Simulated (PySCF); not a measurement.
C₈H₆N₂ (SMILES C=Nc1ccc(C#N)cc1)

Input

```
{"job": {"kind": "nmr", "xc": "PBE0", "basis": "pcSseg-1"}, "charge": 0, "multiplicity": 1}
C     -3.159914     0.032745    -0.136480
N     -2.148244     0.288053    -0.830066
C     -0.844305     0.161860    -0.406700
C     -0.354229    -1.039132     0.116080
C      0.979942    -1.165394     0.436197
C      1.846677    -0.086579     0.252876
C      3.210306    -0.211764     0.596333
N      4.316838    -0.315467     0.879955
C      1.362345     1.114561    -0.273235
C      0.033783     1.231100    -0.611909
H     -3.134398    -0.250057     0.919828
H     -4.132163     0.118843    -0.601066
H     -1.029441    -1.872665     0.245330
H      1.360489    -2.093111     0.837898
H      2.038867     1.943869    -0.417795
H     -0.354152     2.152080    -1.018658
```

Command:

```sh
OMP_NUM_THREADS=1 python probes_run.py task.json out
```

Geometry: GFN2-xTB.

Theory: PBE0/pcSseg-1, SCF density, gas phase, non-relativistic in PySCF 2.14.0.

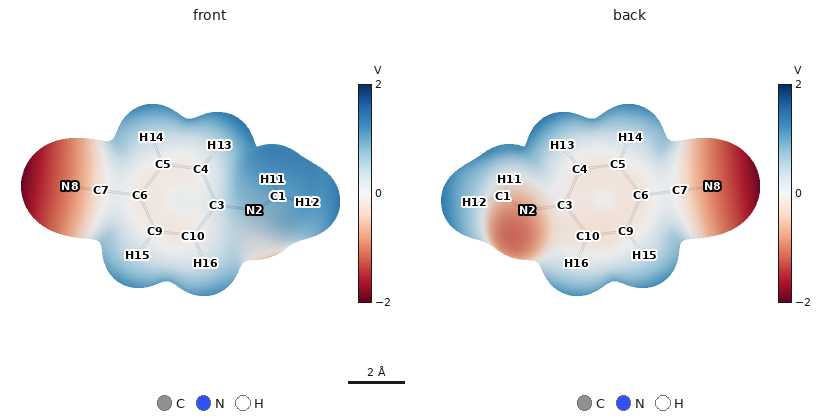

Figure 1. The molecular electrostatic potential painted on the density surface at 0.002 e/bohr³, seen from the front and from behind; red is negative and blue positive.

> Which sites attract a positive test charge, and which a negative one?

A positive charge is drawn to the negative regions and a negative charge to the positive ones. The most negative region (about −1.9 V, or −44 kcal/mol for a unit charge) lies over N8, the most positive (about +1.4 V, or +32 kcal/mol for a unit charge) over H11, H12 and H13. N8 is a likely acceptor of a hydrogen bond.

> What dipole moment does the calculation give?

Its dipole moment is 5.46 D.

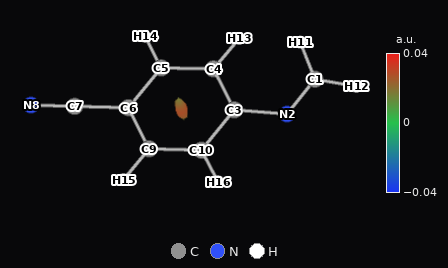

Figure 2. Non-covalent interaction (NCI) plot: the surface where the reduced density gradient is 0.5, for densities under 0.05 a.u., coloured by sign(λ₂)ρ; seen at a tilt.

> Which non-covalent interactions does the plot reveal?

Inside the ring or cage of C3, C4, C5, C6, C9 and C10: steric crowding (red).

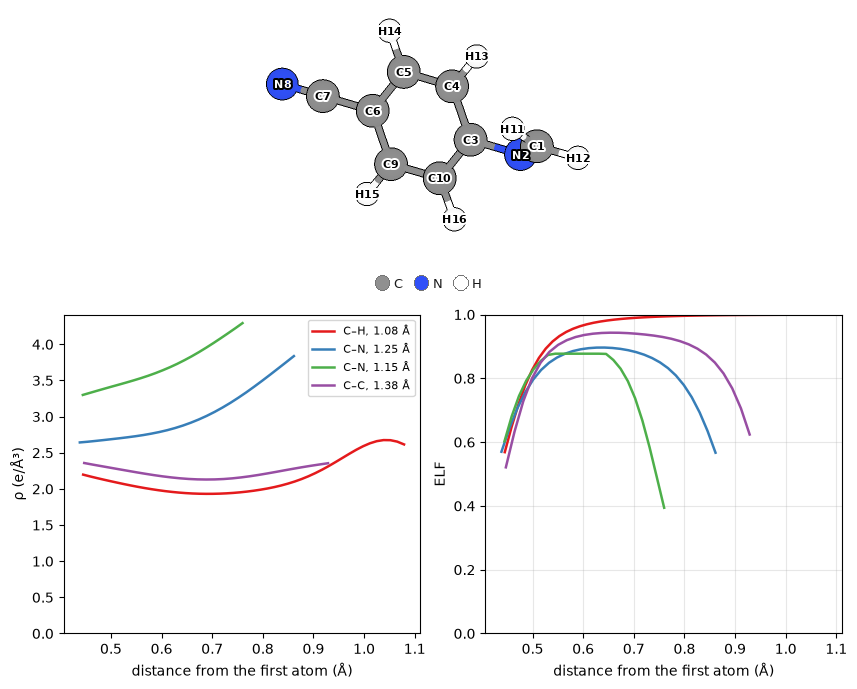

Figure 3. Total electron density and electron localisation function along straight lines between neighbouring atoms. The curves leave out the atomic cores. The structure is drawn too.

> What can be read from the curves?

C–H (1.08 Å): ρ at the midpoint is about 2 e/Å³; the ELF climbs to about 1 towards the hydrogen, as it does in any bond to H: an ordinary covalent bond to hydrogen.
C–N (1.25 Å): ρ is about 2.8 e/Å³ halfway; the ELF peaks at about 0.90 between the atoms (a short, multiple covalent bond).
C–N (1.15 Å): the density is about 3.6 e/Å³ at the midpoint; the ELF peaks at about 0.90 between the atoms; a multiple bond.
C–C (1.38 Å): ρ at the midpoint is about 2.1 e/Å³; the ELF peaks at about 0.95 between the atoms (a covalent bond).

The PBE0/pcSseg-1 NMR shielding run behind this (16 atoms in its input) took 34 s (wall time) on one thread of Arm Neoverse V2, with a peak memory of 0.87 GiB. The host was shared with other jobs, which can slow a run.
